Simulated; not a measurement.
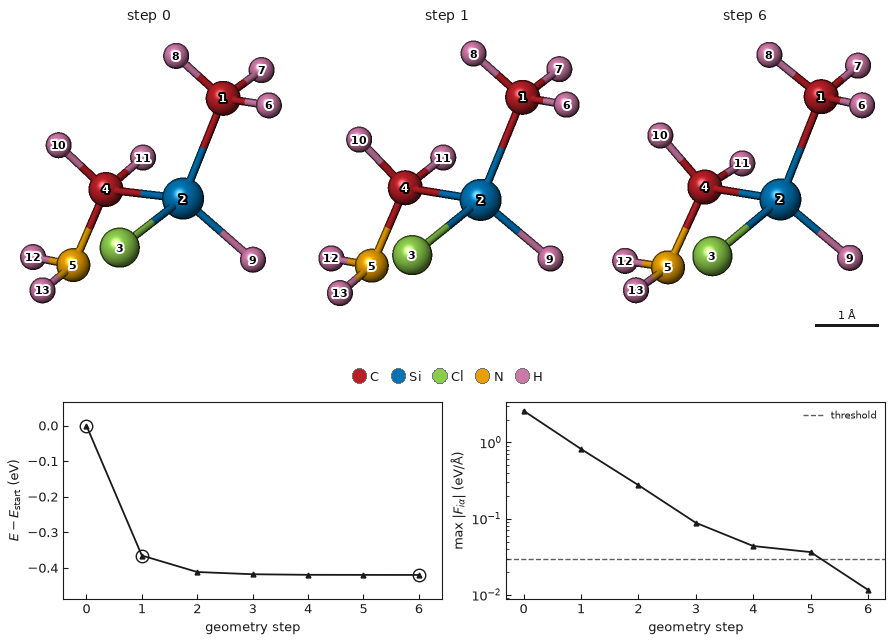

Frames of a relaxation of C2H8ClNSi (coarse preliminary run), marked on the history of the run. Style: ball-and-stick. Shown from a free direction.

The start comes from a force field.

Computed with an electronic-structure code, RKS PBE-D4/def2-SVP. (force threshold 0.03 eV/Å; at most 200 steps)

### What happens along the run?

The atom that moves furthest after the best rigid fit is H10 (0.20 Å). By element the largest moves are H 0.20 Å, Cl 0.16 Å, N 0.08 Å, C 0.07 Å, Si 0.06 Å. Near-neighbour distances that change, for instance: Si2–Cl3 2.031 → 2.107 Å, C4–N5 1.394 → 1.460 Å, C1–H8 1.044 → 1.109 Å, C1–Si2 1.823 → 1.879 Å. Among the angles between lasting bonds that change: H6–C1–H7 103.1° → 108.1°, Si2–C4–N5 114.7° → 110.3°, H6–C1–H8 112.5° → 108.2°. The energy falls by 0.420 eV in 6 geometry steps. The largest force component goes from 2.6 to 0.012 eV/Å. From step 0 to 1: Cl3 moves most (0.15 Å), energy −0.365 eV. From step 1 to 6: H11 moves most (0.14 Å), energy −0.055 eV.

The run behind this (13 atoms in its input) needed 9.5 s (wall time) on 4 threads of Arm Neoverse V2. Launch command: `dft run in.yaml --threads 4 --pin off --events-out ev --progress --plain --max-ram 10444MiB`. The host was shared, so the time is rough. The program was a development build.
